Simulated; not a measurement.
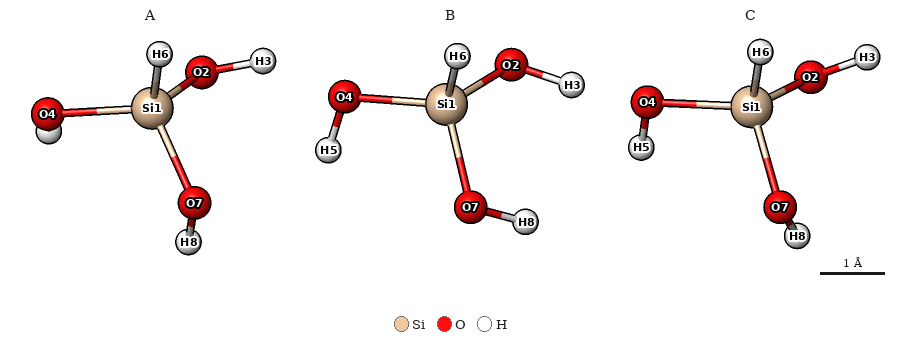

3 geometries from one relaxation of SiH₄O₃, in shuffled order. Style: ball-and-stick. Shown face on.

The run prepares the start of a later molecular dynamics calculation, from a guessed geometry.

Computed with an electronic-structure code, RKS PBE0-D4/STO-3G. Set-up: no spin polarisation; force threshold 0.02 eV/Å; at most 40 steps.

Put them in the order of the run, from the start to the converged end.

Answer. B, C, A. They are steps 0, 4, 13, at +25.8 kJ/mol, +2.98 kJ/mol relative to the last. The largest move after the best rigid fit is that of H8, 0.66 Å. By element the largest moves are H 0.66 Å, O 0.48 Å, Si 0.13 Å. Near-neighbour distances that change, for instance: Si1–O2 1.680 → 1.706 Å, Si1–O4 1.680 → 1.698 Å, Si1–H6 1.459 → 1.446 Å, O4–H5 1.010 → 1.016 Å. Bond angles that change, for instance: O2–Si1–H6 109.5° → 115.9°, H6–Si1–O7 109.5° → 104.2°, O2–Si1–O4 109.4° → 104.2°. Among other motions, groups turn about Si1–O7 by about 70°, Si1–O4 by about 55°, Si1–O2 by about 25°. Over 12 accepted moves (13 points after the start) the energy falls by 25.8 kJ/mol. The largest force component goes from 0.97 to 0.011 eV/Å. The line search rejected the trial step at point 9 of the run, counted from 0. The forces were under the threshold at step 8 (counted from 0), but the run went on from there.

Limits of the set-up: STO-3G is a minimal basis, so the numbers are rough.

Run time: the PBE0-D4/STO-3G relaxation behind this (8 atoms in its input) took 20 s of wall time on one thread of Arm Neoverse V1, with a peak memory of 0.099 GiB. The command was `dft run input.yaml --threads 1 --pin off --max-ram 2048MiB --backend cpu --events-out ev --progress --plain --runs-dir out`. The host was shared with other jobs. The program was a development build.
